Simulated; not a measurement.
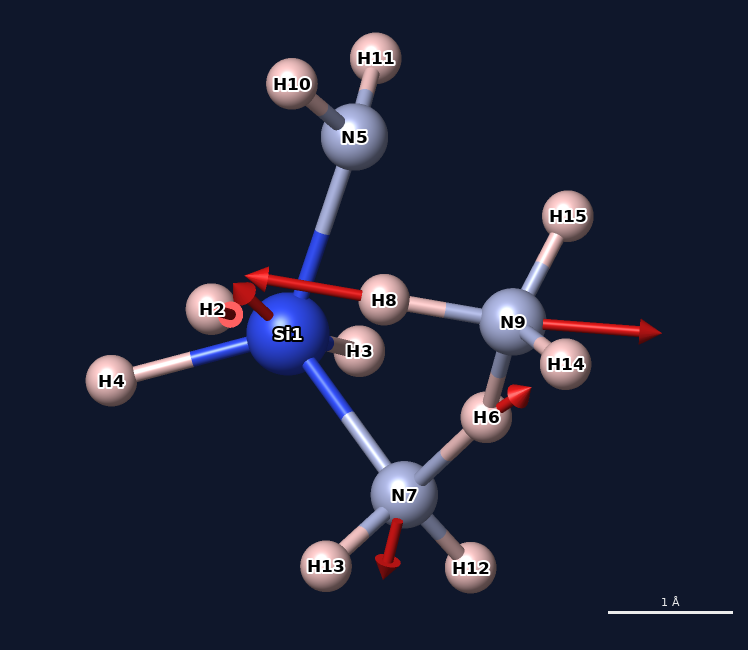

Arrows show the forces on the atoms, 1 Å of arrow for 1 eV/Å; forces under a tenth of the largest aren't drawn. Level of theory: PBE0-D4/def2-SVP.

Which bond do the forces act along most?

H8–N9, now 1.064 Å: the forces push its atoms apart, so a first step downhill lengthens it.

Run time: the PBE0-D4/def2-SVP run behind this (15 atoms in its input) took 60 s (wall time) on 8 threads of Arm Neoverse V1. The host was shared with other jobs. The program was a development build.
